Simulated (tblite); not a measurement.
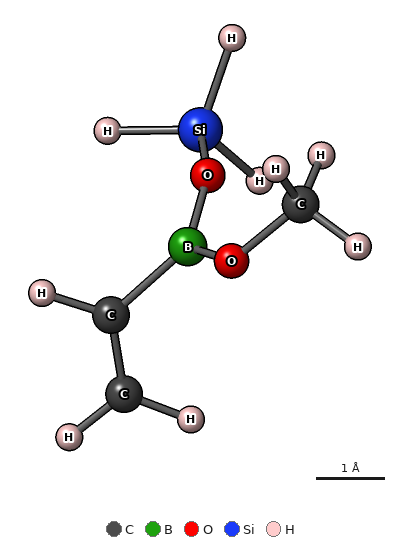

*The starting structure (ball-and-stick view, seen at a tilt).*

Bond lengths as drawn: B–C 1.58 Å, B–O 1.34 to 1.35 Å, C–C 1.32 Å, C–H 1.08 to 1.09 Å, C–O 1.41 Å, H–Si 1.46 Å and O–Si 1.61 Å.

# Saddle-point search, with input and output: C3H9BO2Si

System: C3H9BO2Si.
Method: GFN2-xTB saddle search (eigenvector following) and harmonic vibrations, gas phase (tblite 0.8.0).

The input:
```
{"job": {"xc": "GFN2-xTB", "basis": "xTB", "kind": "saddle"}, "charge": 0, "multiplicity": 1}
C     -0.921057     2.394625    -0.682443
C     -0.742482     1.569246     0.336284
B     -0.447229     0.019747     0.219875
O     -1.480480    -0.814096     0.013242
C     -1.345838    -2.214561    -0.098436
O      0.816111    -0.447126     0.334152
Si     2.390405    -0.113154     0.302022
H     -1.077807     3.454628    -0.552271
H     -0.917975     2.043339    -1.701661
H     -0.746957     1.986978     1.337830
H     -0.296828    -2.509082    -0.168804
H     -1.796104    -2.681976     0.780375
H     -1.882630    -2.539328    -0.991839
H      2.746316     0.151937    -1.092903
H      2.708441     1.040065     1.146445
H      2.994114    -1.341242     0.818132
```

The first line tells a small driver script what to run in tblite; the rest is the geometry in Å.

Run on 1 CPU thread, shared host.

Command:
```bash
OMP_NUM_THREADS=1 python <driver script> task.json out
```

Log:
```
step      E/eV     max force
  0    -604.31850   0.0323
  1    -604.32205   0.0664
  2    -604.32049   0.0234
  3    -604.32234   0.0188
  4    -604.32336   0.0897
  5    -604.32307   0.0190
  6    -604.32356   0.0108
  7    -604.32409   0.0236
  8    -604.32452   0.0361
  9    -604.32505   0.0365
 10    -604.32553   0.0366
 11    -604.32619   0.0365
 12    -604.32668   0.0567
 13    -604.32736   0.0564
 14    -604.32798   0.0440
 15    -604.32848   0.0463
 16    -604.32907   0.0317
 17    -604.32932   0.0288
 18    -604.32955   0.0264
 19    -604.32970   0.0163
 20    -604.32979   0.0157
 21    -604.32985   0.0075
 22    -604.32986   0.0044
 23    -604.32987   0.0024
lowest wavenumbers (cm-1): -70.1 51.0 57.1 66.2 77.3 135.6
```

Trajectory as extended XYZ (Å, eV, eV/Å), 7 of the 12 frames kept, from step=0 to step=23:
```
16
Properties=species:S:1:pos:R:3:forces:R:3 step=0 energy=-604.31850
C    -0.9211    2.3946   -0.6824    0.0010  -0.0010   0.0070
C    -0.7425    1.5692    0.3363    0.0000   0.0030  -0.0050
B    -0.4472    0.0197    0.2199    0.0010   0.0010  -0.0020
O    -1.4805   -0.8141    0.0132    0.0020  -0.0030   0.0130
C    -1.3458   -2.2146   -0.0984   -0.0030  -0.0020   0.0040
O     0.8161   -0.4471    0.3342    0.0040   0.0080  -0.0170
Si    2.3904   -0.1132    0.3020    0.0040  -0.0010  -0.0020
H    -1.0778    3.4546   -0.5523   -0.0130   0.0030   0.0020
H    -0.9180    2.0433   -1.7017   -0.0040  -0.0060   0.0050
H    -0.7470    1.9870    1.3378   -0.0010   0.0040  -0.0030
H    -0.2968   -2.5091   -0.1688   -0.0030  -0.0020   0.0000
H    -1.7961   -2.6820    0.7804   -0.0010  -0.0030   0.0020
H    -1.8826   -2.5393   -0.9918    0.0030   0.0100  -0.0040
H     2.7463    0.1519   -1.0929    0.0310  -0.0060   0.0070
H     2.7084    1.0401    1.1464   -0.0090   0.0010  -0.0050
H     2.9941   -1.3412    0.8181   -0.0110  -0.0070  -0.0010
16
Properties=species:S:1:pos:R:3:forces:R:3 step=4 energy=-604.32336
C    -0.9380    2.4226   -0.6560    0.0000  -0.0010   0.0040
C    -0.7718    1.5737    0.3453    0.0020   0.0030  -0.0030
B    -0.4434    0.0323    0.1959    0.0040  -0.0020   0.0010
O    -1.4766   -0.8161    0.0526    0.0050  -0.0050   0.0010
C    -1.3360   -2.2139   -0.0787   -0.0050  -0.0500  -0.0060
O     0.8293   -0.4149    0.2295   -0.0020   0.0050  -0.0060
Si    2.4125   -0.1340    0.2648    0.0190  -0.0100  -0.0080
H    -1.1392    3.4722   -0.5028    0.0000  -0.0060   0.0000
H    -0.8831    2.1010   -1.6836   -0.0010   0.0010   0.0040
H    -0.8355    1.9607    1.3570    0.0000  -0.0020  -0.0030
H    -0.2833   -2.5118   -0.0631   -0.0770   0.0100  -0.0030
H    -1.8673   -2.6944    0.7494    0.0450   0.0290  -0.0690
H    -1.7923   -2.5198   -1.0258    0.0400   0.0190   0.0780
H     2.8497    0.0188   -1.1255   -0.0100  -0.0100   0.0410
H     2.7222    1.0659    1.0467   -0.0030  -0.0190  -0.0160
H     2.9529   -1.3424    0.8943   -0.0170   0.0360  -0.0150
16
Properties=species:S:1:pos:R:3:forces:R:3 step=8 energy=-604.32452
C    -0.9472    2.4278   -0.6486    0.0000   0.0010   0.0010
C    -0.7739    1.5753    0.3482    0.0000   0.0000  -0.0010
B    -0.4424    0.0354    0.1910    0.0000   0.0000   0.0000
O    -1.4747   -0.8145    0.0501    0.0010   0.0010   0.0000
C    -1.3314   -2.2115   -0.0877    0.0010   0.0090   0.0010
O     0.8306   -0.4092    0.2152    0.0070   0.0010  -0.0010
Si    2.4151   -0.1407    0.2684    0.0190  -0.0030  -0.0040
H    -1.1521    3.4758   -0.4901    0.0000  -0.0010   0.0010
H    -0.8947    2.1110   -1.6777   -0.0010   0.0000   0.0000
H    -0.8358    1.9574    1.3619    0.0000   0.0000   0.0010
H    -0.2804   -2.5048   -0.1080    0.0130  -0.0020   0.0000
H    -1.8301   -2.6963    0.7540   -0.0080  -0.0050   0.0110
H    -1.8162   -2.5173   -1.0167   -0.0070  -0.0030  -0.0150
H     2.8719   -0.0464   -1.1204   -0.0100  -0.0070   0.0340
H     2.7250    1.0856    1.0084   -0.0040  -0.0210  -0.0170
H     2.9363   -1.3276    0.9520   -0.0120   0.0300  -0.0130
16
Properties=species:S:1:pos:R:3:forces:R:3 step=12 energy=-604.32668
C    -0.9547    2.4369   -0.6145    0.0000  -0.0010   0.0010
C    -0.7757    1.5714    0.3701    0.0000   0.0010  -0.0010
B    -0.4416    0.0344    0.1914   -0.0010   0.0000   0.0000
O    -1.4730   -0.8159    0.0443    0.0010   0.0030   0.0000
C    -1.3275   -2.2107   -0.1121    0.0000   0.0210   0.0020
O     0.8322   -0.4065    0.2046    0.0040   0.0010   0.0000
Si    2.4172   -0.1444    0.2598    0.0380   0.0020   0.0000
H    -1.1620    3.4820   -0.4411    0.0000  -0.0010   0.0010
H    -0.9048    2.1341   -1.6480   -0.0010   0.0010   0.0010
H    -0.8352    1.9397    1.3891    0.0000  -0.0010   0.0000
H    -0.2770   -2.5043   -0.1184    0.0330  -0.0050   0.0000
H    -1.8408   -2.7071    0.7130   -0.0170  -0.0130   0.0270
H    -1.7955   -2.5031   -1.0533   -0.0150  -0.0050  -0.0310
H     2.8906   -0.2434   -1.1243   -0.0150   0.0000   0.0540
H     2.7307    1.1692    0.8328   -0.0090  -0.0490  -0.0250
H     2.9173   -1.2324    1.1067   -0.0170   0.0450  -0.0300
16
Properties=species:S:1:pos:R:3:forces:R:3 step=14 energy=-604.32798
C    -0.9598    2.4418   -0.5951    0.0000   0.0000   0.0010
C    -0.7762    1.5692    0.3822    0.0000   0.0000  -0.0010
B    -0.4410    0.0338    0.1915   -0.0020   0.0000   0.0000
O    -1.4719   -0.8166    0.0407    0.0010   0.0010   0.0000
C    -1.3254   -2.2100   -0.1263    0.0020   0.0000   0.0000
O     0.8332   -0.4052    0.1988    0.0050   0.0000   0.0000
Si    2.4186   -0.1467    0.2553    0.0290   0.0020   0.0000
H    -1.1679    3.4853   -0.4131    0.0000   0.0000   0.0010
H    -0.9131    2.1471   -1.6311    0.0000   0.0000  -0.0010
H    -0.8325    1.9297    1.4040    0.0000   0.0000   0.0020
H    -0.2738   -2.5039   -0.1250   -0.0010   0.0010  -0.0010
H    -1.8475   -2.7130    0.6906   -0.0010  -0.0010   0.0000
H    -1.7847   -2.4943   -1.0753    0.0000  -0.0010  -0.0020
H     2.9014   -0.3549   -1.1127   -0.0120   0.0030   0.0420
H     2.7344    1.2050    0.7278   -0.0070  -0.0380  -0.0160
H     2.9062   -1.1674    1.1876   -0.0130   0.0330  -0.0260
16
Properties=species:S:1:pos:R:3:forces:R:3 step=18 energy=-604.32955
C    -0.9596    2.4510   -0.5565    0.0000   0.0000   0.0010
C    -0.7792    1.5620    0.4066    0.0000   0.0000   0.0000
B    -0.4419    0.0302    0.1923    0.0000   0.0000   0.0000
O    -1.4719   -0.8203    0.0362    0.0000   0.0000   0.0000
C    -1.3233   -2.2106   -0.1533    0.0000   0.0000   0.0000
O     0.8334   -0.4053    0.1856    0.0020   0.0000   0.0000
Si    2.4186   -0.1468    0.2446    0.0180   0.0000   0.0000
H    -1.1698    3.4910   -0.3574    0.0000   0.0000   0.0000
H    -0.9085    2.1740   -1.5972    0.0000   0.0000   0.0010
H    -0.8404    1.9051    1.4343    0.0000   0.0000   0.0000
H    -0.2717   -2.5040   -0.1486    0.0000   0.0000   0.0000
H    -1.8519   -2.7274    0.6507    0.0000   0.0000   0.0000
H    -1.7747   -2.4794   -1.1108    0.0000   0.0000   0.0000
H     2.9195   -0.5641   -1.0671   -0.0080   0.0070   0.0240
H     2.7358    1.2587    0.5113   -0.0040  -0.0240  -0.0060
H     2.8855   -1.0140    1.3291   -0.0070   0.0170  -0.0190
16
Properties=species:S:1:pos:R:3:forces:R:3 step=23 energy=-604.32987
C    -0.9597    2.4559   -0.5342    0.0000   0.0000   0.0000
C    -0.7800    1.5575    0.4202    0.0000   0.0000   0.0000
B    -0.4421    0.0277    0.1920    0.0000   0.0000   0.0000
O    -1.4719   -0.8224    0.0323    0.0000   0.0000   0.0000
C    -1.3226   -2.2108   -0.1701    0.0000   0.0000   0.0000
O     0.8335   -0.4064    0.1774    0.0000   0.0000   0.0000
Si    2.4184   -0.1468    0.2400    0.0010   0.0000   0.0000
H    -1.1700    3.4938   -0.3249    0.0000   0.0000   0.0000
H    -0.9079    2.1893   -1.5776    0.0000   0.0000   0.0000
H    -0.8419    1.8904    1.4511    0.0000   0.0000   0.0000
H    -0.2706   -2.5029   -0.1728    0.0000   0.0000   0.0000
H    -1.8470   -2.7353    0.6315    0.0000   0.0000   0.0000
H    -1.7779   -2.4715   -1.1280    0.0000   0.0000   0.0000
H     2.9316   -0.6813   -1.0221   -0.0010   0.0010   0.0020
H     2.7362    1.2753    0.3831    0.0000  -0.0020   0.0000
H     2.8719   -0.9124    1.4020   -0.0010   0.0010  -0.0020
```

Results in brief:

```json
{"quantity": "outcome", "value": "converged"}
{"quantity": "total energy", "value": "−604.3299 eV"}
{"quantity": "point group", "value": "C1"}
{"quantity": "wall time", "value": "5.4 s"}
{"quantity": "peak memory", "value": "0.2 GiB"}
```

Hardware: one thread of Arm Neoverse V1. The machine was shared with other jobs.
